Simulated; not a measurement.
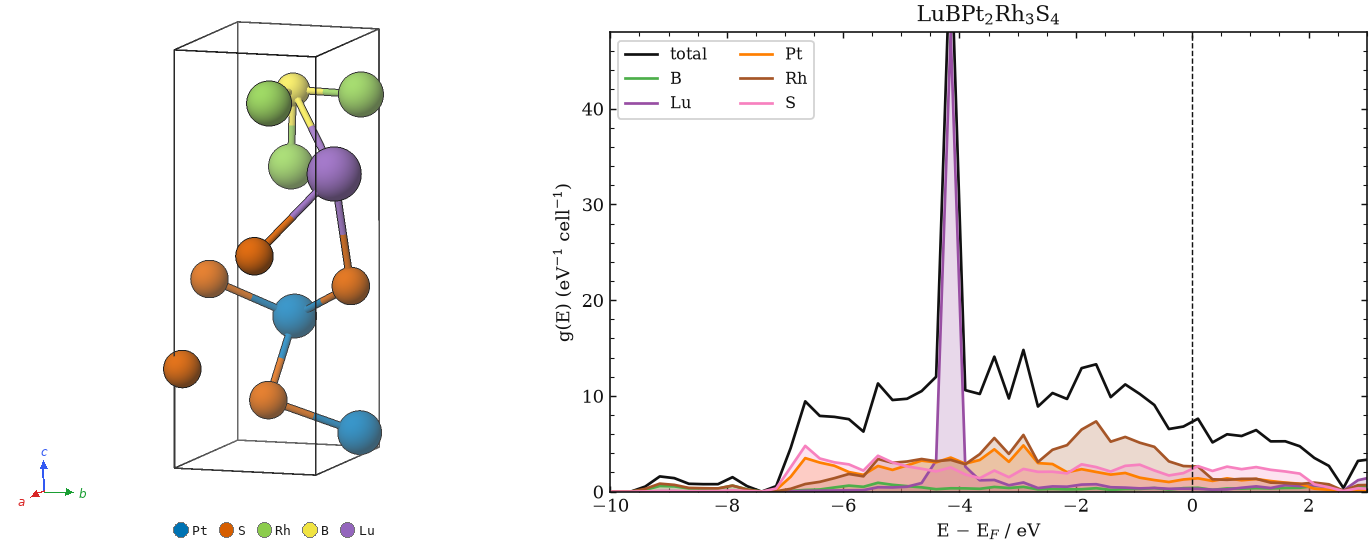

Density of states, beside the structure. Energies are counted from the Fermi level. The partial curves are projected on Löwdin-orthogonalised atomic shells.

Structure: LuBPt₂Rh₃S₄ (interface cell), 11 atoms in the cell; a = 4.68 Å, b = 3.79 Å, c = 10.87 Å, α = 89.98°, β = 89.91°, γ = 93.32°.

Computed with an electronic-structure code: DFT with PBEsol, PAW plane waves, no spin polarisation, 4×5×2 k mesh, 420 eV cutoff.

**What is the density of states at the Fermi level?**

It is a metal. The density of states at the Fermi level is about 7.2 per eV and cell (mean within 0.25 eV), or 0.66 per atom.

**What carries the states at the Fermi level?**

By projected weight, the states within 0.3 eV of the Fermi level are Rh (40 %), S (35 %) and Pt (20 %).

The atoms aren't at rest in this cell (largest force 6.7 eV/Å), so the relaxed material can differ. Spin-orbit coupling is left out, which matters for Pt and Lu.

The run behind this (11 atoms in its input) took 64 s on 2 threads (processor not recorded). The program was a development build.
